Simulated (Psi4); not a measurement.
# GaNH3 (SMILES [NH2][GaH]) at UHF/3-21G

Aim: the vertical ionisation energy of GaNH3 at UHF/3-21G, from 2 runs. 

Program for the calculation: Psi4 1.11.

2 further runs of the same task are left out: 1 that didn't finish, 1 set aside as unsound or not needed.

## 1. The system as given

GaNH3 has 5 atoms, charge 0, and is taken as a doublet. SMILES: `[NH2][GaH]`. The coordinates come from a PBE0-D4/def2-TZVP relaxation. This is one conformer, not always the lowest.

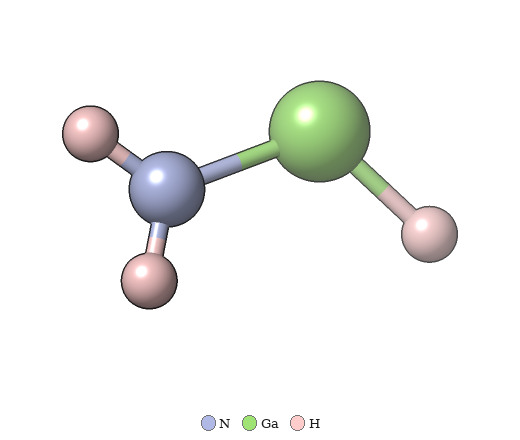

The structure, seen from a chosen angle (nitrogen light blue, gallium green, hydrogen pink).

## 2. Energy and gradient at UHF/3-21G

Contents of job.py:

```python
import psi4

psi4.set_memory(2200000000)
psi4.set_num_threads(1)
psi4.set_output_file('psi4.out', False)

geom = psi4.geometry("""
0 2
N     -0.40043297    -1.29257267     0.12226528
Ga     1.54107165     1.47946658     0.78801579
H     -1.78919269    -1.32526493    -1.18126780
H     -0.21769645    -2.96554721     1.00533430
H      0.96035882     3.96445644    -0.81277121
units au
symmetry c1
no_reorient
no_com
""")

psi4.set_options({
    'basis': '3-21G',
    'reference': 'uhf',
    'puream': True,
    'e_convergence': 1e-09,
    'd_convergence': 1e-08,
    'scf_type': 'pk',
    'maxiter': 100,
})

energy_value, wavefunction = psi4.gradient('hf', molecule=geom, return_wfn=True)
psi4.oeprop(wavefunction, 'DIPOLE', 'LOWDIN_CHARGES', 'QUADRUPOLE')
print('gradient / Eh bohr^-1')
print(energy_value.np.round(6))
print(f'energy = {wavefunction.energy():.10f} Eh')
```

The run is started by

```
$ python job.py
```

psi4.out:

```text
[...]
  Running in c1 symmetry.
[...]
  Nuclear repulsion =   95.419926978700360
[...]
  Multiplicity = 2
[...]
  Nalpha       = 21
  Nbeta        = 20
[...]
    Number of basis functions: 37
[...]
   @UHF iter   1: -1969.24635932657816   -4.45782e+00   2.04757e-02 DIIS/ADIIS
[...]
   @UHF iter  14: -1969.71066694977435   -2.27374e-12   6.64385e-09 DIIS
[...]
   @S^2 Observed:                7.553803846E-01
[...]
    Orbital Energies [Eh]
    ---------------------
    Alpha Occupied:
       1A   -376.411693     2A    -47.942828     3A    -42.201597
       4A    -42.201430     5A    -42.199916     6A    -15.438060
       7A     -6.332303     8A     -4.407266     9A     -4.406513
      10A     -4.402242    11A     -1.119290    12A     -1.087744
      13A     -1.087525    14A     -1.085727    15A     -1.083673
      16A     -1.051754    17A     -0.625435    18A     -0.593544
      19A     -0.464332    20A     -0.374066    21A     -0.286053
    Alpha Virtual:
      22A      0.066744    23A      0.140999    24A      0.193730
      25A      0.252107    26A      0.322749    27A      0.332247
[...]
  @UHF Final Energy: -1969.71066694977435
   => Energetics <=
    Nuclear Repulsion Energy =             95.4199269787003601
    One-Electron Energy =               -2941.0491850475809770
    Two-Electron Energy =                 875.9185911191061678
    Total Energy =                      -1969.7106669497743496
  UHF NO Occupations:
  HONO-2 :   19  A 1.9989044
  HONO-1 :   20  A 1.9985686
[...]
  -Total Gradient:
     Atom            X                  Y                   Z
    ------   -----------------  -----------------  -----------------
       1       -0.011253776740    -0.016312048377    -0.003752610075
       2        0.012654270094     0.019646189534     0.003648758556
       3       -0.003037548963     0.001451029314    -0.003509912922
       4        0.001498626061    -0.003210016754     0.002799529235
       5        0.000138429725    -0.001575153667     0.000814235289
[...]
 Multipole Moments:
 ------------------------------------------------------------------------------------
     Multipole            Electronic (a.u.)      Nuclear  (a.u.)        Total (a.u.)
 ------------------------------------------------------------------------------------
 L = 1.  Multiply by 2.5417464519 to convert [e a0] to [Debye]
 Dipole X            :        -44.0465120           43.9236600           -0.1228520
 Dipole Y            :        -36.9046474           36.4890996           -0.4155479
 Dipole Z            :        -24.2365836           24.2956417            0.0590582
 Magnitude           :                                                    0.4373334
 L = 2.  Multiply by 1.3450342976 to convert [e a0^2] to [Debye ang]
 Quadrupole XX       :        -96.4362874           78.9152740          -17.5210134
 Quadrupole XY       :        -81.2388156           81.1260492           -0.1127663
[...]
```

The script printed:

```text
gradient / Eh bohr^-1
[[-0.011254 -0.016312 -0.003753]
 [ 0.012654  0.019646  0.003649]
 [-0.003038  0.001451 -0.00351 ]
 [ 0.001499 -0.00321   0.0028  ]
 [ 0.000138 -0.001575  0.000814]]
energy = -1969.7106669498 Eh
```

Run time: 1 s. Hardware: 1 thread of AMD EPYC 9R45 (Zen 5), shared host; peak memory 0.2 GiB.

## 3. The singlet cation at the same level

Contents of calc.dat:

```
memory 2.2 GB

molecule system {
  1 1
  N     -0.211900    -0.684000     0.064700
  Ga     0.815500     0.782900     0.417000
  H     -0.946800    -0.701300    -0.625100
  H     -0.115200    -1.569300     0.532000
  H      0.508200     2.097900    -0.430100
  symmetry c1
  no_reorient
  no_com
}

set {
  puream        true
  e_convergence 1e-09
  d_convergence 1e-08
  scf_type      pk
}

e_tot, wfn = gradient("hf/3-21G", return_wfn=True)
oeprop(wfn, "MULLIKEN_CHARGES", "MAYER_INDICES", "WIBERG_LOWDIN_INDICES")
print_variables()
```

The run is started by

```
$ psi4 -n 1 calc.dat calc.out
```

calc.out:

```text
[...]
  Running in c1 symmetry.
[...]
  Nuclear repulsion =   95.419926874908640
[...]
  Multiplicity = 1
[...]
  Nalpha       = 20
  Nbeta        = 20
[...]
    Number of basis functions: 37
[...]
   @RHF iter   1: -1969.11403550922296   -4.32549e+00   1.90616e-02 ADIIS/DIIS
[...]
   @RHF iter  11: -1969.44096882276722   -4.54747e-13   7.21516e-09 DIIS
[...]
    Orbital Energies [Eh]
    ---------------------
    Doubly Occupied:
       1A   -376.731601     2A    -48.260189     3A    -42.519555
       4A    -42.519243     5A    -42.517547     6A    -15.670596
       7A     -6.643814     8A     -4.719261     9A     -4.717994
      10A     -4.713735    11A     -1.406442    12A     -1.401289
      13A     -1.401144    14A     -1.394762    15A     -1.394093
      16A     -1.293388    17A     -0.841181    18A     -0.813764
      19A     -0.688623    20A     -0.598619
[...]
  @RHF Final Energy: -1969.44096882276722
   => Energetics <=
    Nuclear Repulsion Energy =             95.4199268749086400
    One-Electron Energy =               -2929.2281097820264222
    Two-Electron Energy =                 864.3672140843506213
    Total Energy =                      -1969.4409688227674451
[...]
 Multipole Moments:
 ------------------------------------------------------------------------------------
     Multipole            Electronic (a.u.)      Nuclear  (a.u.)        Total (a.u.)
 ------------------------------------------------------------------------------------
 L = 1.  Multiply by 2.5417464519 to convert [e a0] to [Debye]
 Dipole X            :        -42.1692301           43.9236602            1.7544302
 Dipole Y            :        -35.5316732           36.4890997            0.9574265
 Dipole Z            :        -23.0845351           24.2956419            1.2111068
 Magnitude           :                                                    2.3369789
[...]
  -Total Gradient:
     Atom            X                  Y                   Z
    ------   -----------------  -----------------  -----------------
       1       -0.045129860234    -0.019006470165    -0.034741857429
       2        0.064254498138     0.027049034548     0.049417606732
       3       -0.001999900918    -0.006832311061     0.001015962586
       4        0.004187116945     0.001033855232     0.003540714353
       5       -0.021311853887    -0.002244108513    -0.019232426208
[...]
  Mulliken Charges: (a.u.)
   Center  Symbol    Alpha    Beta     Spin     Total
       1     N     4.01433  4.01433  0.00000 -1.02865
       2    GA    14.87240 14.87240  0.00000  1.25520
       3     H     0.29632  0.29632  0.00000  0.40735
       4     H     0.30841  0.30841  0.00000  0.38319
       5     H     0.50854  0.50854  0.00000 -0.01709
   Total alpha = 20.00000, Total beta = 20.00000, Total charge =  1.00000
  Mayer Bond Indices:
[...]
```

Run time: 1 s. Hardware: 1 thread of AMD EPYC 9R45 (Zen 5), shared host; peak memory 0.2 GiB.

## 4. What came out

At UHF/3-21G:

| quantity | value |
| --- | --- |
| doublet GaNH3: total energy | -1969.71067 Eh |
| doublet GaNH3: dipole moment | 1.11 D |
| doublet GaNH3: HOMO energy (highest over α and β) | -7.78 eV |
| doublet GaNH3: LUMO energy (lowest over α and β) | 1.22 eV |
| doublet GaNH3: ⟨S²⟩ | 0.755 |
| doublet GaNH3: largest force on an atom | 1.216 eV/Å |
| singlet cation: total energy | -1969.44097 Eh |
| singlet cation: HOMO energy | -16.29 eV |
| singlet cation: LUMO energy | -6.88 eV |
| singlet cation: HOMO–LUMO gap | 9.41 eV |
| singlet cation: largest force on an atom | 4.394 eV/Å |
| vertical ionisation energy (to the singlet cation) | 7.339 eV |

In words: Removing an electron at fixed nuclei costs 7.34 eV (708 kJ/mol). The largest force (doublet GaNH3) is 1.22 eV/Å: the shape isn't a stationary point for this species at this level. Only the singlet of the ionised species was computed; a triplet could lie lower.
